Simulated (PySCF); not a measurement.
## Run report: C2H3FSi, geometry relaxation (part 1 of 2)

C2H3FSi, computed with RKS PBE0-D4/def2-TZVP, density fitting (PySCF 2.14.0).

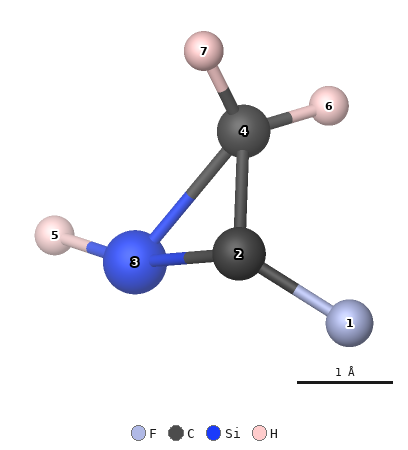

The input geometry (ball-and-stick view, seen at a tilt; atoms are numbered from 1 in the order of the input).

## Key numbers

| quantity | value |
| --- | --- |
| outcome | converged |
| total energy | −12708.4107 eV |
| largest force (length of the vector) at the end | 0.009 eV/Å |
| hardware | 2 threads of INTEL XEON PLATINUM @ 2.30GHz, 23 GiB of memory available, shared host |
| wall time | 6.8 min (CPU time 13 min) |
| peak memory | 1.4 GiB |

## Input file
```python
import json, numpy as np
from pyscf import gto, scf, dft, mp, cc
EV, BOHR = 27.211386245988, 0.529177210903
mol = gto.M(atom="""
F -1.359380 -1.524910 0.613770
C -0.690900 -0.834050 -0.366640
Si 1.129310 -0.570030 -0.196500
C -0.349450 0.621090 -0.026400
H 2.474100 -0.026290 -0.130930
H -0.608150 1.033950 0.942300
H -0.595550 1.300240 -0.835600
""", basis="def2-tzvp", charge=0, spin=0, max_memory=4335, verbose=0)
def mean_field(mol, dm=None):
    mf = dft.RKS(mol, xc="pbe0").density_fit()
    mf.conv_tol = 1e-9; mf.grids.level = 4
    mf.kernel(dm0=dm)
    if not mf.converged: mf = mf.newton().run(mf.mo_coeff, mf.mo_occ)
    assert mf.converged
    return mf
def d4(mol):
    from pyscf.dispersion.dftd4 import DFTD4Dispersion
    real = gto.M(atom=[(mol.atom_pure_symbol(i), mol.atom_coord(i)) for i in range(7)], unit='B', charge=mol.charge, spin=None, basis='def2-svp', verbose=0)
    r = DFTD4Dispersion(real, xc="pbe0", atm=True).get_dispersion(grad=True); return r["energy"], r["gradient"]
def energy_and_gradient(mol, dm=None):
    mf = mean_field(mol, dm); e, g = d4(mol)
    return mf, (mf.e_tot + e) * EV, (mf.nuc_grad_method().kernel()[:7] + g) * EV / BOHR
out = {}
# rational-function steps on a BFGS-updated Hessian; the first Hessian (eV/A^2) comes from GFN2-xTB
H = np.load("h0.npy"); x = mol.atom_coords(unit="A").ravel(); dm = old = None; trust = 0.2; steps = []
for it in range(90):
    mol.set_geom_(x.reshape(-1, 3), unit="A"); mf, e, g = energy_and_gradient(mol, dm); g = g.ravel(); dm = mf.make_rdm1()
    print(f"relax step {it + 1}: E = {e:.6f} eV, largest force component {abs(g).max():.4f} eV/A", flush=True); steps.append([e, x.reshape(-1, 3).tolist(), (-g).reshape(-1, 3).tolist()])
    if abs(g).max() < 0.008: out['converged'] = True; break
    if old is not None:
        s, z = x - old[0], g - old[1]
        if s @ z > 1e-8: H = H + np.outer(z, z) / (s @ z) - np.outer(H @ s, H @ s) / (s @ H @ s)
        trust = max(0.03, trust / 2) if e > old[2] + 1e-4 else min(0.35, trust * 1.3)
    w, V = np.linalg.eigh(H); w = np.maximum(abs(w), 0.08); f = V.T @ g; M = np.diag(np.append(w, 0.0)); M[-1, :-1] = M[:-1, -1] = f
    dx = V @ (-f / (w - np.linalg.eigvalsh(M)[0])); big = np.linalg.norm(dx.reshape(-1, 3), axis=1).max(); dx *= min(1, trust / big)
    old = (x, g, e); x = x + dx
out.update(energy=e, forces=steps[-1][2], positions=steps[-1][1], steps=steps)
out['s2'] = mf.spin_square()[0]; out['nelec'] = mol.nelec
print(f"Total energy {out['energy']:.6f} eV, <S^2> {out['s2']:.4f}")
json.dump(out, open("out.json", "w"), default=float)
```

Launched with:
```bash
OMP_NUM_THREADS=2 python run.py
```

## What the program printed
```
relax step 1: E = -12705.802650 eV, largest force component 1.6683 eV/A
relax step 2: E = -12706.298054 eV, largest force component 1.8271 eV/A
relax step 3: E = -12706.507585 eV, largest force component 1.8289 eV/A
relax step 4: E = -12706.659835 eV, largest force component 2.4495 eV/A
relax step 5: E = -12705.924211 eV, largest force component 9.8082 eV/A
relax step 6: E = -12707.019389 eV, largest force component 0.9447 eV/A
relax step 7: E = -12706.980087 eV, largest force component 1.9418 eV/A
relax step 8: E = -12707.097315 eV, largest force component 1.0561 eV/A
relax step 9: E = -12707.134588 eV, largest force component 1.3419 eV/A
relax step 10: E = -12707.115211 eV, largest force component 1.8244 eV/A
relax step 11: E = -12707.214599 eV, largest force component 0.8970 eV/A
relax step 12: E = -12707.321793 eV, largest force component 1.0840 eV/A
relax step 13: E = -12707.409653 eV, largest force component 1.4253 eV/A
relax step 14: E = -12707.520532 eV, largest force component 1.5407 eV/A
relax step 15: E = -12707.645191 eV, largest force component 1.7808 eV/A
relax step 16: E = -12707.459620 eV, largest force component 3.6999 eV/A
relax step 17: E = -12708.046341 eV, largest force component 1.1232 eV/A
relax step 18: E = -12707.849753 eV, largest force component 5.0366 eV/A
relax step 19: E = -12708.161599 eV, largest force component 1.3556 eV/A
relax step 20: E = -12708.145380 eV, largest force component 1.1926 eV/A
relax step 21: E = -12708.245985 eV, largest force component 0.8859 eV/A
relax step 22: E = -12708.281276 eV, largest force component 0.4642 eV/A
relax step 23: E = -12708.303232 eV, largest force component 0.4579 eV/A
relax step 24: E = -12708.323702 eV, largest force component 0.5831 eV/A
relax step 25: E = -12708.349897 eV, largest force component 0.6073 eV/A
relax step 26: E = -12708.355868 eV, largest force component 1.0613 eV/A
relax step 27: E = -12708.374482 eV, largest force component 0.5896 eV/A
relax step 28: E = -12708.388514 eV, largest force component 0.2130 eV/A
relax step 29: E = -12708.392694 eV, largest force component 0.2684 eV/A
relax step 30: E = -12708.397033 eV, largest force component 0.1604 eV/A
relax step 31: E = -12708.398608 eV, largest force component 0.1396 eV/A
relax step 32: E = -12708.400621 eV, largest force component 0.0745 eV/A
relax step 33: E = -12708.401744 eV, largest force component 0.0683 eV/A
relax step 34: E = -12708.403353 eV, largest force component 0.0761 eV/A
relax step 35: E = -12708.404845 eV, largest force component 0.0949 eV/A
relax step 36: E = -12708.406219 eV, largest force component 0.0611 eV/A
relax step 37: E = -12708.407514 eV, largest force component 0.0580 eV/A
relax step 38: E = -12708.408427 eV, largest force component 0.0847 eV/A
relax step 39: E = -12708.408920 eV, largest force component 0.0865 eV/A
relax step 40: E = -12708.409393 eV, largest force component 0.0760 eV/A
relax step 41: E = -12708.409888 eV, largest force component 0.0461 eV/A
relax step 42: E = -12708.410309 eV, largest force component 0.0208 eV/A
relax step 43: E = -12708.410477 eV, largest force component 0.0165 eV/A
relax step 44: E = -12708.410621 eV, largest force component 0.0199 eV/A
relax step 45: E = -12708.410701 eV, largest force component 0.0084 eV/A
relax step 46: E = -12708.410725 eV, largest force component 0.0166 eV/A
relax step 47: E = -12708.410733 eV, largest force component 0.0068 eV/A
```

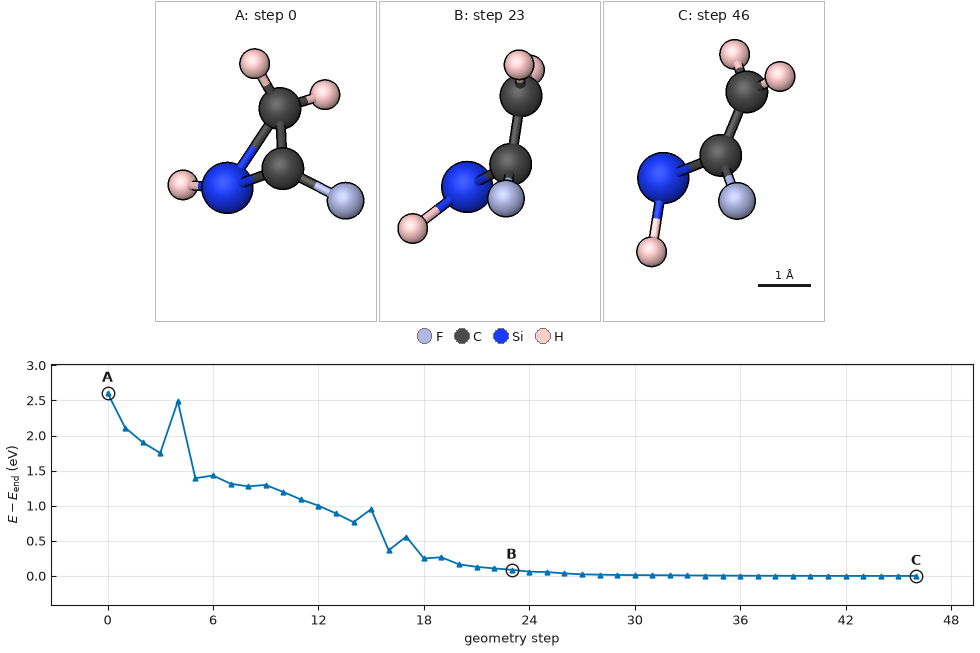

Frames of the relaxation (ball-and-stick view, seen at a tilt) above the curves, on which the letters mark them (the first geometry is step 0 here and step 1 in the log).

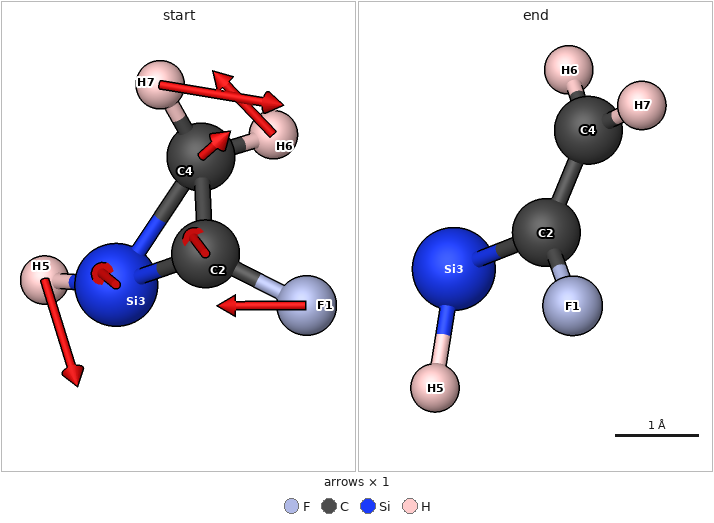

Before (left) and after (right) the relaxation, at one scale (ball-and-stick view, seen at a tilt). The red arrows give the displacements, at true length. The atom that moves furthest after the best rigid fit is H7 (1.65 Å). Largest moves by element: H 1.65 Å, F 1.10 Å, C 0.91 Å, Si 0.91 Å. Among the contacts that change: Si3–C4 1.906 → 2.800 Å, C2–C4 1.533 → 1.337 Å, Si3–H5 1.452 → 1.523 Å, C2–Si3 1.847 → 1.885 Å. Bonds break: Si3–C4 (1.91 → 2.80 Å). Among the angles that change: C2–Si3–H5 166.0° → 94.3°, Si3–C2–C4 67.9° → 119.7°, C2–C4–H7 112.2° → 122.3°. Over 46 geometry steps the energy falls by 2.608 eV. Largest force component: 1.7 eV/Å at the start, 0.0068 eV/Å at the end. (Atoms are counted from 1 in the order of the input.)

```
Total energy -12708.410733 eV, <S^2> 0.0000
```

## Trajectory as extended XYZ (Å, eV, eV/Å), 47 frames, from step=1 to step=47
```
7
Properties=species:S:1:pos:R:3:forces:R:3 step=1 energy=-12705.80265
F    -1.3594   -1.5249    0.6138    0.0035   0.2284  -1.3243
C    -0.6909   -0.8340   -0.3666    0.7197   0.4613   1.6683
Si    1.1293   -0.5700   -0.1965   -1.2699  -0.3536   0.6814
C    -0.3494    0.6211   -0.0264   -0.2038  -0.7424  -0.7306
H     2.4741   -0.0263   -0.1309    0.6743   0.3377  -0.5486
H    -0.6081    1.0339    0.9423    0.1784   0.0361   0.3962
H    -0.5956    1.3002   -0.8356   -0.1023   0.0331  -0.1434
7
Properties=species:S:1:pos:R:3:forces:R:3 step=2 energy=-12706.29805
F    -1.5009   -1.5639    0.4779    0.9980   0.7902  -1.4847
C    -0.5943   -0.8399   -0.2691   -0.1724  -0.0454   1.8271
Si    1.1563   -0.5614   -0.0152   -0.2668   0.1988   0.3055
C    -0.3537    0.6316   -0.0022   -0.2756  -0.5906  -0.1950
H     2.5298   -0.0174   -0.3054   -0.3198  -0.2807  -0.4080
H    -0.6171    1.0822    0.9570   -0.0194  -0.0578   0.0596
H    -0.6200    1.2691   -0.8434    0.0557  -0.0145  -0.1048
7
Properties=species:S:1:pos:R:3:forces:R:3 step=3 energy=-12706.50758
F    -1.5060   -1.5865    0.4438    0.9519   0.7221  -1.0827
C    -0.5342   -0.8335   -0.1377   -1.2006  -0.3157   1.1463
Si    1.1596   -0.5431    0.0776    1.8289   0.9024  -0.3878
C    -0.3812    0.6417    0.0362   -0.0360  -0.2944   0.1045
H     2.5470   -0.0459   -0.5632   -1.4876  -0.7561   0.3364
H    -0.6347    1.1292    0.9856   -0.0854  -0.0905  -0.1974
H    -0.6508    1.2379   -0.8426    0.0285  -0.1681   0.0809
7
Properties=species:S:1:pos:R:3:forces:R:3 step=4 energy=-12706.65984
F    -1.5035   -1.6632    0.1147    1.7701   1.5743  -0.7831
C    -0.4542   -0.7810   -0.1587   -2.1316  -2.4495   0.6148
Si    1.1907   -0.4830    0.1620    0.7342   0.6101   0.1732
C    -0.4118    0.6449    0.0695    0.2666   0.7479   0.2898
H     2.5273   -0.0709   -0.3917   -0.4027  -0.3743  -0.1472
H    -0.7171    1.1014    1.0202   -0.1622  -0.0860  -0.3049
H    -0.6320    1.2519   -0.8167   -0.0745  -0.0218   0.1573
7
Properties=species:S:1:pos:R:3:forces:R:3 step=5 energy=-12705.92421
F    -1.2845   -1.5796    0.1855   -9.6643  -8.4475   1.1947
C    -0.4229   -0.8395    0.0652    9.8082   7.2670  -1.6826
Si    1.2190   -0.3431    0.1603   -2.1346   0.5169   1.0801
C    -0.4677    0.6304    0.0045    0.7845   1.2561   0.5347
H     2.4726   -0.1593   -0.4319    1.5272  -0.2048  -1.0471
H    -0.6884    1.1721    0.9438   -0.2788   0.0478  -0.6851
H    -0.8290    1.1200   -0.9288   -0.0420  -0.4361   0.6054
7
Properties=species:S:1:pos:R:3:forces:R:3 step=6 energy=-12707.01939
F    -1.3845   -1.6849    0.0878    0.7937   0.2657  -0.2137
C    -0.3438   -0.8638    0.0502   -0.8109   0.9447   0.0753
Si    1.2302   -0.2412    0.2407    0.1063   0.3194  -0.1492
C    -0.4489    0.6878    0.0411    0.2164  -0.8123  -0.5524
H     2.5698   -0.2450   -0.4678   -0.5073  -0.2499   0.1127
H    -0.7529    1.2112    0.9475   -0.0773   0.0471  -0.1252
H    -0.8708    1.1369   -0.9008    0.2795  -0.5140   0.8517
7
Properties=species:S:1:pos:R:3:forces:R:3 step=7 energy=-12706.98009
F    -1.4022   -1.6800   -0.0129    0.3217   0.9918  -0.2070
C    -0.4274   -0.7700   -0.0216    0.2033  -1.9418   0.0470
Si    1.1859   -0.2958    0.1348    1.3530  -0.3365  -0.1227
C    -0.4093    0.6923    0.1339   -0.5526   0.7159   0.0864
H     2.5359   -0.3263   -0.5950   -0.8505  -0.0336   0.2551
H    -0.6954    1.1413    1.0746   -0.0774   0.3113   0.2762
H    -0.7875    1.2408   -0.7164   -0.3980   0.2926  -0.3347
7
Properties=species:S:1:pos:R:3:forces:R:3 step=8 energy=-12707.09732
F    -1.3344   -1.7038   -0.1011    0.6729   0.8771  -0.1089
C    -0.3545   -0.7992   -0.0068   -0.3528  -1.0561  -0.0081
Si    1.2250   -0.2271    0.2111    0.4492  -0.1745   0.2673
C    -0.4406    0.6809    0.1126   -0.2702   0.1772   0.3275
H     2.5323   -0.2942   -0.5079   -0.2634  -0.0377  -0.0694
H    -0.7888    1.1471    1.0333    0.1104   0.0655   0.1170
H    -0.8390    1.1992   -0.7445   -0.3454   0.1483  -0.5258
7
Properties=species:S:1:pos:R:3:forces:R:3 step=9 energy=-12707.13459
F    -1.3025   -1.6610   -0.1198    0.7518   0.3331   0.0306
C    -0.2999   -0.8133    0.0766   -1.3170   0.4316  -0.2727
Si    1.2449   -0.1643    0.2995    1.3419  -0.0675  -0.0302
C    -0.4585    0.6992    0.0774   -0.3807  -0.3675  -0.2188
H     2.5502   -0.4188   -0.4888   -0.8685   0.1240   0.2782
H    -0.7902    1.2294    0.9772    0.2087  -0.0699  -0.1406
H    -0.9420    1.1314   -0.8261    0.2636  -0.3834   0.3531
7
Properties=species:S:1:pos:R:3:forces:R:3 step=10 energy=-12707.11521
F    -1.2600   -1.6510   -0.1053    0.5478  -0.3682  -0.0942
C    -0.2596   -0.8232    0.1084   -1.8244   0.7840  -0.4397
Si    1.2913   -0.2066    0.4161   -0.0336   1.1193   0.5119
C    -0.4792    0.6569    0.0477    0.3230  -0.1939  -0.0522
H     2.4732   -0.2467   -0.4517    0.2456  -0.4173  -0.3820
H    -0.8336    1.2603    0.9086    0.3027  -0.4458  -0.5079
H    -0.9290    1.0126   -0.9288    0.4393  -0.4773   0.9639
7
Properties=species:S:1:pos:R:3:forces:R:3 step=11 energy=-12707.21460
F    -1.2134   -1.6926   -0.1783    0.5842  -0.0065  -0.1253
C    -0.2560   -0.8199    0.0692   -0.8970   0.7121  -0.0815
Si    1.3026   -0.1623    0.4160   -0.6752   0.5767   0.5396
C    -0.4979    0.6501    0.0742    0.3614  -0.4256  -0.1406
H     2.4685   -0.2154   -0.4697    0.2367  -0.3232  -0.4774
H    -0.8497    1.2079    0.9505    0.1900  -0.2253  -0.1974
H    -0.9513    1.0351   -0.8669    0.1996  -0.3084   0.4825
7
Properties=species:S:1:pos:R:3:forces:R:3 step=12 energy=-12707.32179
F    -1.2119   -1.6593   -0.2920    0.9919   0.5723   0.0183
C    -0.2704   -0.7793    0.0668   -1.0840  -0.3974  -0.1068
Si    1.2964   -0.1554    0.4807    0.3416   0.2304   0.1449
C    -0.4926    0.6560    0.0963    0.2534  -0.1729   0.3676
H     2.4322   -0.3281   -0.5097   -0.4456  -0.1673   0.0404
H    -0.8397    1.2139    0.9699    0.2417  -0.1565  -0.0626
H    -0.9148    1.0537   -0.8159   -0.2982   0.0911  -0.4015
7
Properties=species:S:1:pos:R:3:forces:R:3 step=13 energy=-12707.40965
F    -1.0955   -1.7086   -0.3939    1.2374   1.4253   0.3489
C    -0.2473   -0.7604    0.0824   -0.8387  -0.6538  -0.1033
Si    1.3163   -0.0744    0.5223    0.7537  -0.1895  -0.1655
C    -0.5177    0.6543    0.1193   -0.5231  -0.6136  -0.5206
H     2.3791   -0.3398   -0.5732   -0.7077  -0.0516   0.3030
H    -0.7936    1.2068    1.0071    0.1089   0.0243   0.1645
H    -1.0418    1.0233   -0.7671   -0.0307   0.0582  -0.0271
7
Properties=species:S:1:pos:R:3:forces:R:3 step=14 energy=-12707.52053
F    -1.0135   -1.6150   -0.4962    0.2936   0.2466  -0.5621
C    -0.2651   -0.6990    0.0590    0.8640  -0.2442   1.5407
Si    1.3298   -0.0297    0.6654    1.3273  -1.1321  -1.1649
C    -0.5318    0.6513    0.0864   -1.4765   0.1768  -0.7902
H     2.2731   -0.5215   -0.5914   -1.0174   0.3642   0.9919
H    -0.6446    1.1986    1.0055    0.0634   0.2074   0.1212
H    -1.1494    1.0152   -0.7309   -0.0548   0.3811  -0.1369
7
Properties=species:S:1:pos:R:3:forces:R:3 step=15 energy=-12707.64519
F    -0.7974   -1.6531   -0.6612    1.5745   1.7808   1.2221
C    -0.1984   -0.6646    0.1148   -0.9452  -0.9100  -0.7413
Si    1.3822    0.0832    0.7855    1.0588  -1.5352  -1.7397
C    -0.6341    0.6200    0.0419   -1.1314  -0.2385   0.7145
H     2.1651   -0.5336   -0.5696   -0.6322   0.6060   1.3315
H    -0.5782    1.1755    0.9900   -0.1073   0.1264  -0.6475
H    -1.3410    0.9727   -0.7045    0.1826   0.1701  -0.1401
7
Properties=species:S:1:pos:R:3:forces:R:3 step=16 energy=-12707.45962
F    -0.7135   -1.7113   -0.5123    0.5390   0.8748   0.5555
C    -0.2085   -0.6487    0.1697   -2.4137  -1.3222  -2.3874
Si    1.3645   -0.0214    0.6061    0.6698   1.9260   3.6999
C    -0.7042    0.6103   -0.0216    0.2604   0.3724   2.8515
H     2.1369   -0.4401   -0.4374    1.5357  -1.4216  -2.7221
H    -0.4720    1.2010    0.9395   -0.6715  -0.2108  -1.9077
H    -1.4050    1.0100   -0.7469    0.0801  -0.2188  -0.0904
7
Properties=species:S:1:pos:R:3:forces:R:3 step=17 energy=-12708.04634
F    -0.6909   -1.6883   -0.5186    0.3788   0.0725  -0.2429
C    -0.1932   -0.6593    0.1454   -0.7364   0.7201  -0.2237
Si    1.4076    0.0102    0.7353    0.3342   0.0807   0.3040
C    -0.7147    0.6033    0.0062    0.3188  -0.8225   1.1232
H     2.1676   -0.4674   -0.4791    0.0166  -0.2805  -0.1632
H    -0.6333    1.2376    0.8824    0.1530   0.2532  -0.1742
H    -1.3451    0.9637   -0.7748   -0.4649  -0.0235  -0.6237
```

Hardware: 2 threads of Intel Xeon Platinum 8581C. The machine was shared with other jobs.
